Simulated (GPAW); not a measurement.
# Screening of a field by 1T-CrTe2 monolayer, part 2 of 2

Wanted: the out-of-plane polarisability of 1T-CrTe2 monolayer.

GPAW 26.7.0; GPAW, PAW setups; layer in a repeated cell with vacuum, relaxation of atoms and in-plane cell (the session's first sound run).

So far, dipole along the normal (e·Å): step 2 (relaxing the atoms) -6.5e-4; step 3 (plane waves, PBE) -6.6e-4; step 4 (field on) -0.0784.

## Step 5: Field on

Level of this step: GPAW, PAW setups; slab in vacuum (GPAW).

File run.py:

```python
import json
import numpy as np
from ase import Atoms
from gpaw import GPAW, PW
from gpaw.external import ConstantElectricField

slab = Atoms(
    ['Te', 'Cr', 'Te'],
    positions=[
        [1.83982, 1.06222, 8.00000],
        [0.00000, -0.00000, 9.66854],
        [-0.00000, 2.12444, 11.33708]],
    cell=[[3.67964, 0.0, 0.0], [-1.83982, 3.18666, 0.0], [0.0, 0.0, 19.3371]],
    pbc=[True, True, False],
    magmoms=[0.0, 3.0, 0.0])

slab.calc = GPAW(mode=PW(400), xc='PBE', kpts={'size': (9, 9, 1), 'gamma': True},
                 occupations={'name': 'fermi-dirac', 'width': 0.05}, nbands='160%',
                 convergence={'density': 1e-05}, maxiter=200,
                 poissonsolver={'dipolelayer': 'xy'},
                 external=ConstantElectricField(-0.1, [0, 0, 1]),
                 symmetry={'tolerance': 1e-3}, txt='slab.txt')
result = {}
energy = slab.get_potential_energy()
fermi = slab.calc.get_fermi_level()
v = slab.calc.get_electrostatic_potential().mean((0, 1)) - fermi
n = slab.calc.get_pseudo_density().mean((0, 1))
L = slab.cell[2, 2]
z = np.arange(len(v)) * L / len(v)
low, high = slab.positions[:, 2].min(), slab.positions[:, 2].max()
below, above = np.interp([low - 5.8, high + 5.8], z, v)
slopes = [np.interp(x, z, np.gradient(v, z)) for x in (low - 5.8, high + 5.8)]
eps = np.array([[slab.calc.get_eigenvalues(k, s) for k in range(len(slab.calc.get_ibz_k_points()))]
                for s in range(slab.calc.get_number_of_spins())]) - fermi
top, bottom = eps[eps < 0].max(), eps[eps > 0].min()
dipole = slab.get_dipole_moment()[2]
print(f'energy {energy:.4f} eV, Fermi level {fermi:.4f} eV, dipole {dipole:.5f} e A')
print(f'potential 5.8 A off the faces, from the Fermi level: lower {below:.4f} eV, upper {above:.4f} eV')
print(f'slope of the potential there: lower {slopes[0]:.5f}, upper {slopes[1]:.5f} eV/A')
print(f'nearest levels on the mesh: {top:.4f} and {bottom:.4f} eV')
print('magnetic moment', round(slab.get_magnetic_moment(), 3))
result.update(energy=energy, fermi=fermi, dipole=dipole, below=below, above=above, slopes=slopes, edges=[top, bottom],
              z=z.tolist(), v=v.tolist(), n=n.tolist(), positions=slab.positions.tolist(),
              forces=slab.get_forces(apply_constraint=False).tolist(), moments=slab.get_magnetic_moments().tolist())
json.dump(result, open('result.json', 'w'))
```

The run is started by

```console
> OMP_NUM_THREADS=1 OPENBLAS_NUM_THREADS=1 python run.py
```

What it wrote:

```text
energy -16.3182 eV, Fermi level -1.2234 eV, dipole -0.03917 e A
potential 5.8 A off the faces, from the Fermi level: lower 4.8310 eV, upper 5.4355 eV
slope of the potential there: lower 0.00006, upper -0.00005 eV/A
nearest levels on the mesh: -0.0026 and 0.0551 eV
magnetic moment 2.514
```

Run time: 3 min. Hardware: 1 thread of AMD EPYC 7R13 (Zen 3), shared host; peak memory 0.33 GiB.

Numbers from this step:

| Item | Value |
| --- | --- |
| dipole along the normal | -0.03917 e·Å |
| levels nearest the Fermi level on the mesh | -0.002634, 0.05507 eV from the Fermi level |
| site moments | -0.1263, 2.610, -0.1260 μB |
| potential below the slab, the applied field's own ramp left out | 4.831 eV from the Fermi level |
| potential above the slab, the applied field's own ramp left out | 5.435 eV from the Fermi level |

The electrostatic potential energy of an electron (without an applied field's), less the Fermi level, planar mean by z:

```
z (Å)  electrostatic potential energy of an electron (without an applied field's), less the Fermi level, planar mean (eV)
    0                                                                                                                5.13
    1                                                                                                                4.83
    2                                                                                                                4.83
    3                                                                                                                4.83
    4                                                                                                                4.83
    5                                                                                                                4.82
    6                                                                                                                4.61
    7                                                                                                                1.16
    8                                                                                                               -18.6
    9                                                                                                               -3.60
   10                                                                                                               -6.71
   11                                                                                                               -12.9
   12                                                                                                               -3.55
   13                                                                                                                4.82
   14                                                                                                                5.40
   15                                                                                                                5.43
   16                                                                                                                5.44
   17                                                                                                                5.44
   18                                                                                                                5.44
   19                                                                                                                5.39
```

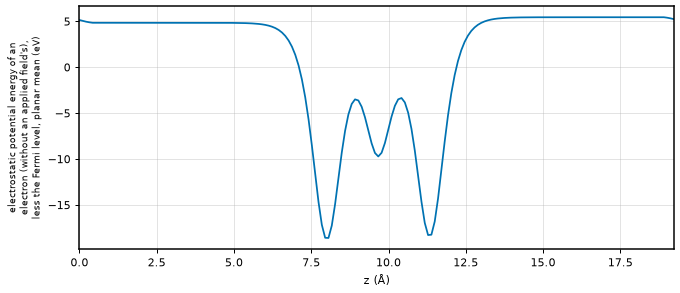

Electrostatic potential energy of an electron (without an applied field's), less the Fermi level, planar mean against z.

The dipole is now -0.0392 e Å, against -6.6e-4 in the run without a field.

## Step 6: Field on

Edit run.py of step 5 so:

```diff
@@ -20,3 +20,3 @@
                  poissonsolver={'dipolelayer': 'xy'},
-                 external=ConstantElectricField(-0.1, [0, 0, 1]),
+                 external=ConstantElectricField(-0.05, [0, 0, 1]),
                  symmetry={'tolerance': 1e-3}, txt='slab.txt')
```

What it wrote:

```text
energy -16.3167 eV, Fermi level -1.2230 eV, dipole -0.01958 e A
potential 5.8 A off the faces, from the Fermi level: lower 4.9815 eV, upper 5.2837 eV
slope of the potential there: lower 0.00006, upper -0.00005 eV/A
nearest levels on the mesh: -0.0026 and 0.0551 eV
magnetic moment 2.514
```

The job ended after 2.6 min (1 thread; peak memory 0.33 GiB).

## Step 7: Field on

Edit run.py of step 6 so:

```diff
@@ -20,3 +20,3 @@
                  poissonsolver={'dipolelayer': 'xy'},
-                 external=ConstantElectricField(-0.05, [0, 0, 1]),
+                 external=ConstantElectricField(0.05, [0, 0, 1]),
                  symmetry={'tolerance': 1e-3}, txt='slab.txt')
```

What it wrote:

```text
energy -16.3167 eV, Fermi level -1.2230 eV, dipole 0.01958 e A
potential 5.8 A off the faces, from the Fermi level: lower 5.2837 eV, upper 4.9815 eV
slope of the potential there: lower 0.00005, upper -0.00006 eV/A
nearest levels on the mesh: -0.0026 and 0.0551 eV
magnetic moment 2.514
```

Wall time 2.7 min (1 thread); peak memory 0.33 GiB.

## Step 8: Field on

Edit run.py of step 7 so:

```diff
@@ -20,3 +20,3 @@
                  poissonsolver={'dipolelayer': 'xy'},
-                 external=ConstantElectricField(0.05, [0, 0, 1]),
+                 external=ConstantElectricField(0.1, [0, 0, 1]),
                  symmetry={'tolerance': 1e-3}, txt='slab.txt')
```

What it wrote:

```text
energy -16.3182 eV, Fermi level -1.2234 eV, dipole 0.03917 e A
potential 5.8 A off the faces, from the Fermi level: lower 5.4355 eV, upper 4.8310 eV
slope of the potential there: lower 0.00005, upper -0.00006 eV/A
nearest levels on the mesh: -0.0026 and 0.0551 eV
magnetic moment 2.514
```

The job ended after 2.9 min (1 thread; peak memory 0.33 GiB).

The dipole is now 0.0392 e Å, against -6.6e-4 in the run without a field.

## Step 9: In a field

Edit run.py of step 8 so:

```diff
@@ -20,3 +20,3 @@
                  poissonsolver={'dipolelayer': 'xy'},
-                 external=ConstantElectricField(0.1, [0, 0, 1]),
+                 external=ConstantElectricField(0.2, [0, 0, 1]),
                  symmetry={'tolerance': 1e-3}, txt='slab.txt')
```

What it wrote:

```text
energy -16.3241 eV, Fermi level -1.2251 eV, dipole 0.07836 e A
potential 5.8 A off the faces, from the Fermi level: lower 5.7405 eV, upper 4.5313 eV
slope of the potential there: lower 0.00004, upper -0.00007 eV/A
nearest levels on the mesh: -0.0026 and 0.0550 eV
magnetic moment 2.514
```

It took 2.3 min on 1 thread; peak memory 0.33 GiB.

The dipole is now 0.0784 e Å, against -6.6e-4 in the run without a field.

## Step 10: In a field

Edit run.py of step 9 so:

```diff
@@ -20,3 +20,3 @@
                  poissonsolver={'dipolelayer': 'xy'},
-                 external=ConstantElectricField(0.2, [0, 0, 1]),
+                 external=ConstantElectricField(0.3, [0, 0, 1]),
                  symmetry={'tolerance': 1e-3}, txt='slab.txt')
```

What it wrote:

```text
energy -16.3339 eV, Fermi level -1.2279 eV, dipole 0.11758 e A
potential 5.8 A off the faces, from the Fermi level: lower 6.0476 eV, upper 4.2332 eV
slope of the potential there: lower 0.00002, upper -0.00007 eV/A
nearest levels on the mesh: -0.0026 and 0.0550 eV
magnetic moment 2.514
```

The job ended after 2.8 min (1 thread; peak memory 0.33 GiB).

Electrostatic potential energy of an electron (without an applied field's), less the Fermi level, planar mean against z:

```
z (Å)  electrostatic potential energy of an electron (without an applied field's), less the Fermi level, planar mean (eV)
    0                                                                                                                5.14
    1                                                                                                                6.05
    2                                                                                                                6.05
    3                                                                                                                6.05
    4                                                                                                                6.05
    5                                                                                                                6.03
    6                                                                                                                5.78
    7                                                                                                                2.16
    8                                                                                                               -17.9
    9                                                                                                               -3.35
   10                                                                                                               -6.84
   11                                                                                                               -13.5
   12                                                                                                               -4.44
   13                                                                                                                3.69
   14                                                                                                                4.20
   15                                                                                                                4.23
   16                                                                                                                4.23
   17                                                                                                                4.23
   18                                                                                                                4.23
   19                                                                                                                4.36
```

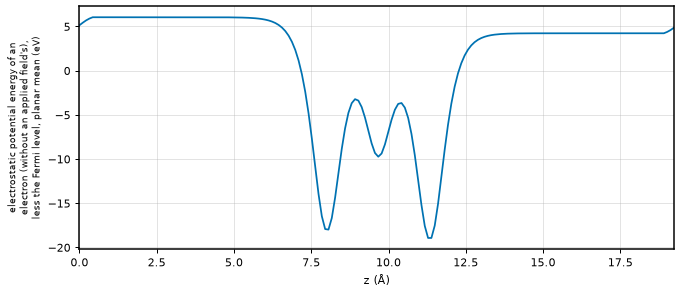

Electrostatic potential energy of an electron (without an applied field's), less the Fermi level, planar mean, plotted against z.

The dipole is now 0.118 e Å, against -6.6e-4 in the run without a field.

## Step 11: The series

The members are put on one axis.

This step: induced dipole against applied field (GPAW 26.7.0).

Dipole along the normal against field:

```
field (V/Å)  dipole along the normal (e·Å)
     -0.200                        -0.0784
     -0.100                        -0.0392
     -0.050                        -0.0196
      0.000                        -6.6e-4
      0.050                         0.0196
      0.100                         0.0392
      0.200                         0.0784
      0.300                          0.118
```

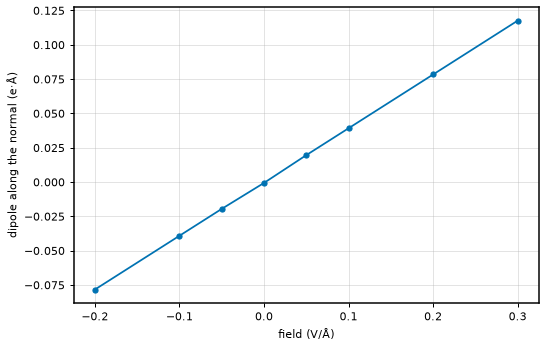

Dipole along the normal, plotted against field.

## Step 12: A changed run

One more run, with changed settings.

This step: GPAW, PAW setups; slab in vacuum (GPAW 26.7.0).

Edit run.py of step 10 so:

```diff
@@ -4,3 +4,2 @@
 from gpaw import GPAW, PW
-from gpaw.external import ConstantElectricField
 
@@ -16,7 +15,6 @@
 
-slab.calc = GPAW(mode=PW(400), xc='PBE', kpts={'size': (9, 9, 1), 'gamma': True},
+slab.calc = GPAW(mode=PW(100), xc='PBE', kpts={'size': (9, 9, 1), 'gamma': True},
                  occupations={'name': 'fermi-dirac', 'width': 0.05}, nbands='160%',
-                 convergence={'density': 1e-05}, maxiter=200,
+                 convergence={'density': 1e-05}, maxiter=50,
                  poissonsolver={'dipolelayer': 'xy'},
-                 external=ConstantElectricField(0.3, [0, 0, 1]),
                  symmetry={'tolerance': 1e-3}, txt='slab.txt')
```

What it wrote:

```text
energy 27.4567 eV, Fermi level -0.9035 eV, dipole -0.00067 e A
potential 5.8 A off the faces, from the Fermi level: lower 5.1999 eV, upper 5.2035 eV
slope of the potential there: lower -0.04052, upper 0.04052 eV/A
nearest levels on the mesh: -0.0896 and 0.0229 eV
magnetic moment 0.304
```

Elapsed: 14 s, on 1 thread; peak memory 0.13 GiB.

The run finished. A setting was moved off its sound value on purpose, so it serves as a test and not as the result.

The fault put into the input: a cutoff far too low (ecut = 100).

The two runs compared:

```
                    quantity  this run  sound run  difference
sum of the site moments (μB)   0.25837     2.3577       -2.10
```

The two runs differ clearly in the sum of the site moments: 0.258 μB against 2.36 μB.

## Step 13: Outcome

```yaml
work_function_both_faces: 5.13 eV
dipole_along_the_normal: -6.6e-4 e Å, near the numerical noise
induced_dipole_per_field: 0.392 e Å per V/Å
out_of_plane_polarisability_per_area_alpha_eps_0_a: 6.05 Å
```

In words: The field induces 0.392 e Å per V/Å, a polarisable thickness α/(ε0 A) of 6.05 Å beside 3.34 Å between the outermost nuclei. A perfect conductor would give the distance between its two image planes; a dielectric of thickness t gives t(1 - 1/ε). The induced dipole is linear in the field over this range. The small printed dipole stands for a step of 10 meV from the lower to the upper face, and the probes find 3.4 meV; values this small are near the numerical noise of both. One magnetic start was tried; another order may lie lower. The layer's cell and atoms come from the relaxation; spin-orbit coupling and temperature are left out.

[Logs are printed without paths, hosts, clocks, repeated set-up lines and the standing remarks that a program may print on its own settings, such as how far it seeks lower states.]

[Hosts, paths, dates, database ids (printed as entryN), source tags and the programs' standing remarks are cut or masked in the printed files.]
